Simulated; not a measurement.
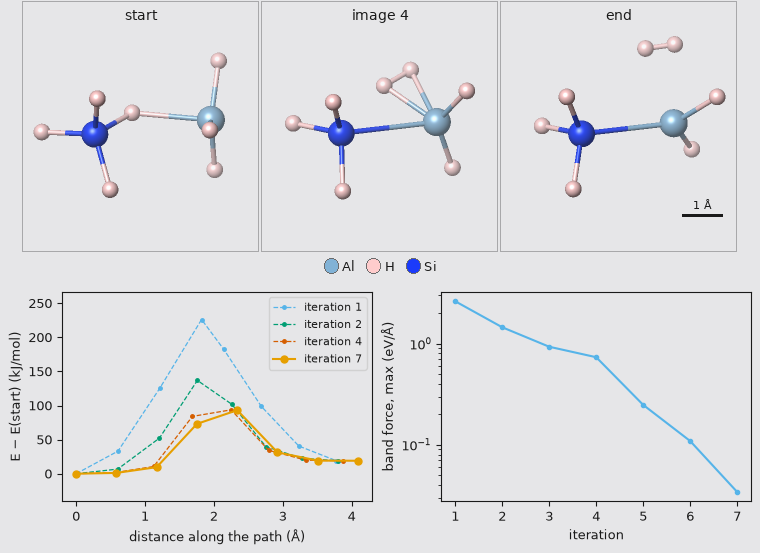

A search for the minimum-energy path of AlSiH₇ by the nudged elastic band. Images are numbered from 0 (start) to 7 (end). The plot follows the band through its iterations. A ball-and-stick model, seen at a tilt.

Computed with an electronic-structure code, RKS PBE0-D4/6-31G*. Settings: 6 movable images; no climbing image; force threshold 0.05 eV/Å; iteration limit 60; starting path through a guess of the saddle point.

**Did the band converge, and can the barrier be trusted?**

The run is converged, with reservations. The band converged in 7 iterations. The largest component of the band force went from 2.6 to 0.034 eV/Å. No image climbed, so unless symmetry puts the highest image on the saddle point, the true maximum along this path can be higher. The first iteration put the highest image at 226.1 kJ/mol. Forward barrier 93.1 kJ/mol, backward barrier 74.1 kJ/mol, with image 4 at the top; the reaction energy is +19.0 kJ/mol.

Cost: 95 s on 1 thread of Arm Neoverse V1 (shared host), peak memory 0.1 GiB.
